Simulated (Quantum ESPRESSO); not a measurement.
# AlN/Al(1-x)Ga(x)N (10-10) interfaces, on the lattice of AlN: a series in the share x of Ga, part 2 of 9

Wanted: a table for AlN/Al(1-x)Ga(x)N (10-10) interfaces, on the lattice of AlN against the share x of Ga, and what can be fitted to it.

Quantum ESPRESSO 7.5; plane-wave DFT, LDA, GBRV ultrasoft pseudopotentials.

So far. Step 2 (Relaxing cell and ions of the reference):  The last row is no step: it is a fresh SCF in the final cell with a new plane-wave basis, -1 meV from the row before. The relaxed cell has a = 3.092, c = 4.952 Å (conventional setting).

## Step 3: Ground state of the reference

A bulk run at that cell gives the reference energy and levels.

ref.bulk.in reads:

```
&control
  prefix = 'ref.bulk'
  outdir = './out'
  pseudo_dir = './pseudo'
  calculation = 'scf'
  tprnfor = .true.
/
&system
  ibrav = 0
  nat = 8
  ntyp = 2
  ecutwfc = 40
  ecutrho = 200
  occupations = 'smearing'
  smearing = 'fd'
  degauss = 0.002
  nbnd = 20
/
&electrons
  conv_thr = 1e-09
  mixing_beta = 0.4
  electron_maxstep = 120
/
ATOMIC_SPECIES
  Al  26.9815  al_lda_v1.uspp.F.UPF
  N   14.0070  n_lda_v1.2.uspp.F.UPF
CELL_PARAMETERS angstrom
  3.09241662500000 0.00000000000000 0.00000000000000
  0.00000000000000 4.95246770000000 -0.00000107500000
  0.00000000000000 -0.00000116000000 5.35621903900000
ATOMIC_POSITIONS crystal
  Al  0.500000000000 0.500114910800 0.166667189100
  N   0.500000000000 0.881885129000 0.166666839200
  Al  0.000000000000 0.000115037000 0.333332673200
  N   0.000000000000 0.381884923800 0.333333298700
  Al  0.000000000000 0.500114911100 0.666667188000
  N   0.000000000000 0.881885128700 0.666666838400
  Al  0.500000000000 0.000115036100 0.833332673900
  N   0.500000000000 0.381884923300 0.833333299600
K_POINTS automatic
  10 6 6 0 0 0
```

Launch:

```sh
$ OMP_NUM_THREADS=1 mpirun -n 4 pw.x -nk 4 -in ref.bulk.in > ref.bulk.out
```

The log of the run:

```text
[banner, memory and clock lines left out]
Program PWSCF v.7.5 starts
[citation notice left out]

[...]
Message from routine setup:
[...]
bravais-lattice index     =            0
     lattice parameter (alat)  =       5.8438  a.u.
     unit-cell volume          =     553.5726 (a.u.)^3
     number of atoms/cell      =            8
     number of atomic types    =            2
     number of electrons       =        32.00
     number of Kohn-Sham states=           20
     kinetic-energy cutoff     =      40.0000  Ry
     charge density cutoff     =     200.0000  Ry
     scf convergence threshold =      1.0E-09
     mixing beta               =       0.4000
     number of iterations used =            8  plain     mixing
     Exchange-correlation= SLA  PZ   NOGX NOGC
                           (   1   1   0   0   0   0   0)

[...]
PseudoPot. # 1 for Al read from file:
     ./pseudo/al_lda_v1.uspp.F.UPF
     Pseudo is Ultrasoft + core correction, Zval =  3.0
     Generated by new atomic code, or converted to UPF format
     Using radial grid of  893 points,  3 beta functions with:
                l(1) =   0
                l(2) =   1
                l(3) =   2
     Q(r) pseudized with  8 coefficients,  rinner =    0.900   0.900   0.900
                                                       0.900   0.900

     PseudoPot. # 2 for N  read from file:
     ./pseudo/n_lda_v1.2.uspp.F.UPF
     Pseudo is Ultrasoft + core correction, Zval =  5.0
     Generated by new atomic code, or converted to UPF format
     Using radial grid of  729 points,  4 beta functions with:
                l(1) =   0
                l(2) =   0
                l(3) =   1
                l(4) =   1
     Q(r) pseudized with  8 coefficients,  rinner =    0.900   0.900   0.900

     atomic species   valence    mass     pseudopotential
     Al                3.00    26.98150     Al( 1.00)
     N                 5.00    14.00700     N ( 1.00)

      2 Sym. Ops. (no inversion) found

[...]
number of k points=   120  Fermi-Dirac smearing, width (Ry)=  0.0020

     Number of k-points >= 100: set verbosity='high' to print them.

     Dense  grid:    26433 G-vectors     FFT dimensions: (  27,  45,  45)

     Smooth grid:    18935 G-vectors     FFT dimensions: (  24,  40,  45)

     Initial potential from superposition of free atoms

     starting charge      31.9912, renormalised to      32.0000
     Starting wfcs are   32 randomized atomic wfcs

     per-process dynamical memory:    44.7 Mb

     Self-consistent Calculation

     iteration #  1     ecut=    40.00 Ry     beta= 0.40
     Davidson diagonalization with overlap
     ethr =  1.00E-02,  avg # of iterations =  2.9

     total energy              =    -107.56916270 Ry
     estimated scf accuracy    <       2.45254592 Ry

     iteration #  2     ecut=    40.00 Ry     beta= 0.40
[...]
total energy              =    -108.09557125 Ry
     estimated scf accuracy    <       0.06277841 Ry

     iteration #  3     ecut=    40.00 Ry     beta= 0.40
[...]
total energy              =    -108.09062511 Ry
     estimated scf accuracy    <       0.02300126 Ry

     iteration #  4     ecut=    40.00 Ry     beta= 0.40
[...]
total energy              =    -108.09247476 Ry
     estimated scf accuracy    <       0.00507982 Ry

     iteration #  5     ecut=    40.00 Ry     beta= 0.40
[...]
total energy              =    -108.09274713 Ry
     estimated scf accuracy    <       0.00037947 Ry

     iteration #  6     ecut=    40.00 Ry     beta= 0.40
[...]
total energy              =    -108.09288274 Ry
     estimated scf accuracy    <       0.00000636 Ry

[...]
iteration #  9     ecut=    40.00 Ry     beta= 0.40
[...]
total energy              =    -108.09286800 Ry
     estimated scf accuracy    <       0.00000002 Ry

     iteration # 10     ecut=    40.00 Ry     beta= 0.40
[...]
total energy              =    -108.09286799 Ry
     estimated scf accuracy    <       0.00000009 Ry

     iteration # 11     ecut=    40.00 Ry     beta= 0.40
[...]
total energy              =    -108.09286799 Ry
     estimated scf accuracy    <       0.00000002 Ry

     iteration # 12     ecut=    40.00 Ry     beta= 0.40
[...]
End of self-consistent calculation

     Number of k-points >= 100: set verbosity='high' to print the bands.

     the Fermi energy is     9.5636 ev

!    total energy              =    -108.09286799 Ry
     estimated scf accuracy    <          3.4E-10 Ry
     smearing contrib. (-TS)   =       0.00000000 Ry
     internal energy E=F+TS    =    -108.09286799 Ry

     The total energy is F=E-TS. E is the sum of the following terms:
     one-electron contribution =      -3.73473334 Ry
     hartree contribution      =      22.39651897 Ry
     xc contribution           =     -39.22747451 Ry
     ewald contribution        =     -87.52717912 Ry

     convergence has been achieved in  12 iterations

     Forces acting on atoms (cartesian axes, Ry/au):

     atom    1 type  1   force =     0.00000000    0.00005567   -0.00000156
     atom    2 type  2   force =     0.00000000   -0.00005378   -0.00000286
     atom    3 type  1   force =     0.00000000    0.00005576    0.00000201
     atom    4 type  2   force =     0.00000000   -0.00005551   -0.00000046
     atom    5 type  1   force =     0.00000000    0.00005630   -0.00000141
     atom    6 type  2   force =     0.00000000   -0.00005815   -0.00000054
     atom    7 type  1   force =     0.00000000    0.00005657    0.00000323
     atom    8 type  2   force =     0.00000000   -0.00005687    0.00000160

     Total force =     0.000159     Total SCF correction =     0.000002

[...]
```

Run time: 24 s. Hardware: 4 MPI ranks of Arm Neoverse V2, shared host; peak memory 0.33 GiB.

Read from the output:

| Item | Value |
| --- | --- |
| free energy | -1470.6784 eV |
| Fermi energy | 9.564 eV |
| valence top, on the run's zero | 7.041 eV |
| conduction bottom, on the run's zero | 11.40 eV |
| gap by band count | 4.355 eV |

## Step 4: Potential by pp.x of the reference

plot_num = 11 writes the bare and Hartree potential, from which vacuum levels or, in a crystal, the mean potential are read.

ref.bulk.pot.in reads:

```
&inputpp
  prefix = 'ref.bulk'
  outdir = './out'
  filplot = 'ref.bulk.pot.dat'
  plot_num = 11
/
```

Launch:

```sh
$ OMP_NUM_THREADS=1 mpirun -n 4 pp.x -in ref.bulk.pot.in > ref.bulk.pot.out
```

The log of the run:

```text
[banner, memory and clock lines left out]
Program POST-PROC v.7.5 starts

          URL

     ./out/ref.bulk.save/

     IMPORTANT: XC functional enforced from input :
     Exchange-correlation= PZ
                           (   1   1   0   0   0   0   0)
     Any further DFT definition will be discarded
     Please, verify this is what you really want

     Calling punch_plot, plot_num =  11
     Writing data to file  ref.bulk.pot.dat
     Message from routine chdens:
     namelist plot not found or invalid, exiting
```

Wall time 0.7 s (4 MPI ranks); peak memory 0.09 GiB.

Electrostatic potential energy of an electron; zero at the highest filled level of the SCF mesh. Table of potential energy, planar mean by z:

| z (Å) | potential energy, planar mean (eV) |
| --- | --- |
| 0.00 | 1.15 |
| 0.36 | -1.46 |
| 0.60 | -5.88 |
| 0.95 | -10.3 |
| 1.19 | -9.34 |
| 1.55 | -9.70 |
| 1.90 | -9.01 |
| 2.14 | -4.67 |
| 2.50 | 0.499 |
| 2.74 | 1.08 |
| 3.09 | -2.41 |
| 3.33 | -7.05 |
| 3.69 | -10.2 |
| 4.05 | -8.85 |
| 4.28 | -10.0 |
| 4.64 | -8.12 |
| 4.88 | -3.49 |
| 5.24 | 0.862 |

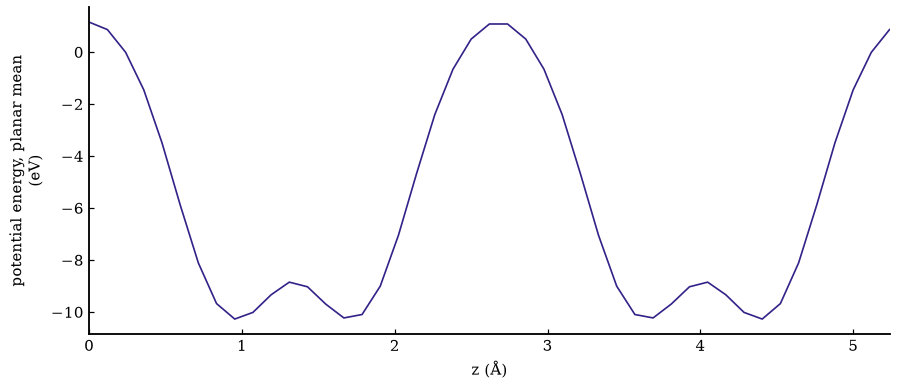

Potential energy, planar mean, plotted against z.

(Continued in part 3 of 9.)

[Logs are printed without paths, hosts, clocks, repeated set-up lines and the standing remarks that a program may print on its own settings, such as how far it seeks lower states.]

[Hosts, paths, dates, database ids (printed as entryN), source tags and the programs' standing remarks are cut or masked in the printed files.]

[Maps of the electrostatic potential energy from the unnamed code leave out the sawtooth potential of an applied field or a dipole correction, so their vacuum need not be flat; planar profiles and work functions include it.]
